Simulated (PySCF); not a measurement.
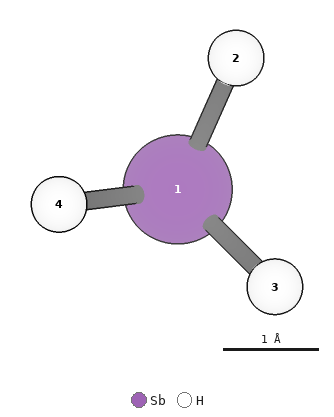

Figure 1. The structure as given in the input (ball-and-stick view, seen on its broad side; atoms are numbered from 1 in the order of the input). Sticks mark near contacts.

# Single-point calculation of SbH₃

System: SbH₃.
Method: RPA (PBE)/STO-3G, RKS (PySCF 2.14.0).

The geometry comes from this level: PBE0-D4/def2-TZVP.

## The input (job.py)
```python
# [SbH3]
from pyscf import gto, dft
from pyscf.gw.rpa import RPA

mol = gto.Mole()
mol.atom = '''
Sb     0.862282    -0.585437    -0.877778
H      1.594740     0.136438     2.180555
H     -1.963614    -1.860246     0.016819
H     -0.493219     2.309056    -1.319596
'''
mol.spin = 0
mol.basis = 'sto-3g'
mol.verbose = 3
mol.unit = 'bohr'
mol.max_memory = 1860
mol.build()

ks = dft.RKS(mol, xc='pbe')
ks.conv_tol = 1e-10
ks.grids.level = 5
ks.kernel()
if not ks.converged:
    ks = ks.newton().run(ks.mo_coeff, ks.mo_occ)

rpa = RPA(ks, frozen=18)
rpa.kernel()
e_exx = ks.to_hf().energy_tot(ks.make_rdm1())
etot = e_exx + rpa.e_corr
print(f'total energy: {etot:.8f} hartree')
```

Command:
```bash
OMP_NUM_THREADS=1 python job.py
```

## What the program printed
```
converged SCF energy = -6254.57968378969

WARN: Even tempered Gaussians are generated as DF auxbasis for  Sb

E(RPA) = -6253.1635751258  E_corr = -0.0983593750046978  E_hf = -6253.06521575079
total energy: -6253.16941333 hartree
```

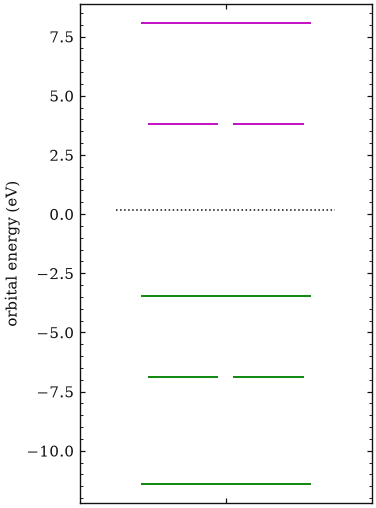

Figure 2. Orbital energies near the frontier (SCF reference); the dotted line parts filled from empty levels, and levels within 0.02 eV of each other stand side by side. Highest filled −3.45 eV, lowest empty 3.79 eV, 7.24 eV apart.

## Summary

```json
{"quantity": "outcome", "value": "converged"}
{"quantity": "total energy", "value": "−6253.169413 hartree"}
{"quantity": "SCF energy", "value": "−6254.579684 hartree"}
{"quantity": "correlation energy", "value": "−0.098359 hartree"}
{"quantity": "basis functions", "value": "30"}
{"quantity": "HOMO of the SCF reference", "value": "−3.45 eV"}
{"quantity": "LUMO of the SCF reference", "value": "3.79 eV"}
{"quantity": "hardware", "value": "1 thread of Arm Neoverse V2, 24 GiB of memory available, shared host"}
{"quantity": "wall time", "value": "2.6 s"}
{"quantity": "peak memory", "value": "0.23 GiB"}
```

## Remarks

The record of the run, not the program, notes: no relativistic term for heavy atoms.
